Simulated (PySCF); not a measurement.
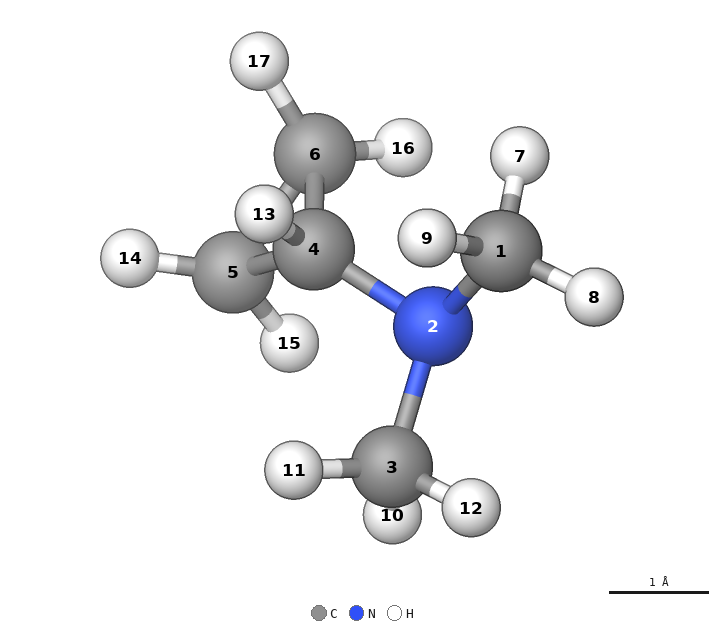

The atoms are numbered. Geometry: a frame of a GFN2-xTB molecular-dynamics simulation, not a minimum.

Estimate the angles N2–C1–H7, N2–C1–H8, N2–C3–H10, N2–C3–H11, N2–C3–H12, N2–C4–C5, N2–C4–H13, C4–C6–C5, C4–C6–H16, C5–C6–H17, C6–C4–H13, C6–C5–H15.

```
    angle  degrees
 N2–C1–H7    101.5
 N2–C1–H8    115.3
N2–C3–H10    109.9
N2–C3–H11    108.9
N2–C3–H12    102.3
 N2–C4–C5    121.6
N2–C4–H13    111.0
 C4–C6–C5     61.8
C4–C6–H16    117.8
C5–C6–H17    114.7
C6–C4–H13    116.7
C6–C5–H15    106.4
```

Run time: the PBE0/pcSseg-1 NMR shielding run behind this (17 atoms in its input) needed 12 s (wall time) on one thread (processor not recorded).
